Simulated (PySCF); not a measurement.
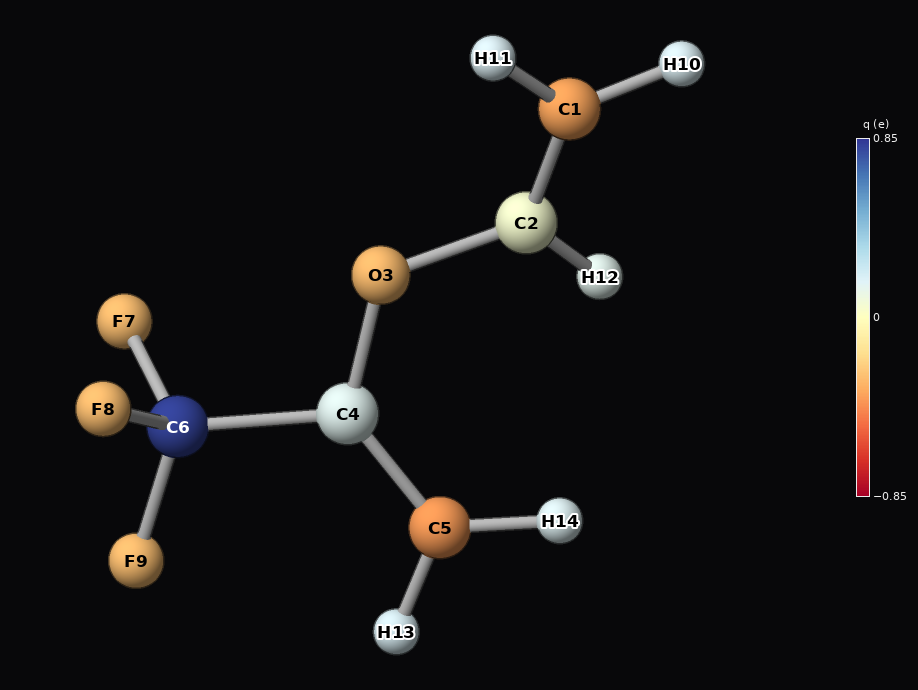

Atoms are coloured by their IAO charges. The geometry was computed by an optimisation with GFN2-xTB. No frequency run is at hand to confirm it as a minimum. Properties computed with PBE0/pcSseg-1, gas phase (PySCF 2.14.0).

List the IAO charges.

```json
{"atom": "C1", "value (e)": "−0.35"}
{"atom": "C2", "value (e)": "0.05"}
{"atom": "O3", "value (e)": "−0.28"}
{"atom": "C4", "value (e)": "0.15"}
{"atom": "C5", "value (e)": "−0.38"}
{"atom": "C6", "value (e)": "0.80"}
{"atom": "F7", "value (e)": "−0.27"}
{"atom": "F8", "value (e)": "−0.27"}
{"atom": "F9", "value (e)": "−0.28"}
{"atom": "H10", "value (e)": "0.17"}
{"atom": "H11", "value (e)": "0.17"}
{"atom": "H12", "value (e)": "0.15"}
{"atom": "H13", "value (e)": "0.18"}
{"atom": "H14", "value (e)": "0.17"}
```

Run time: the PBE0/pcSseg-1 NMR shielding run behind this (14 atoms in its input) took 24 s of wall time on one thread of Arm Neoverse V2, with a peak memory of 0.84 GiB. The host was shared with other jobs.
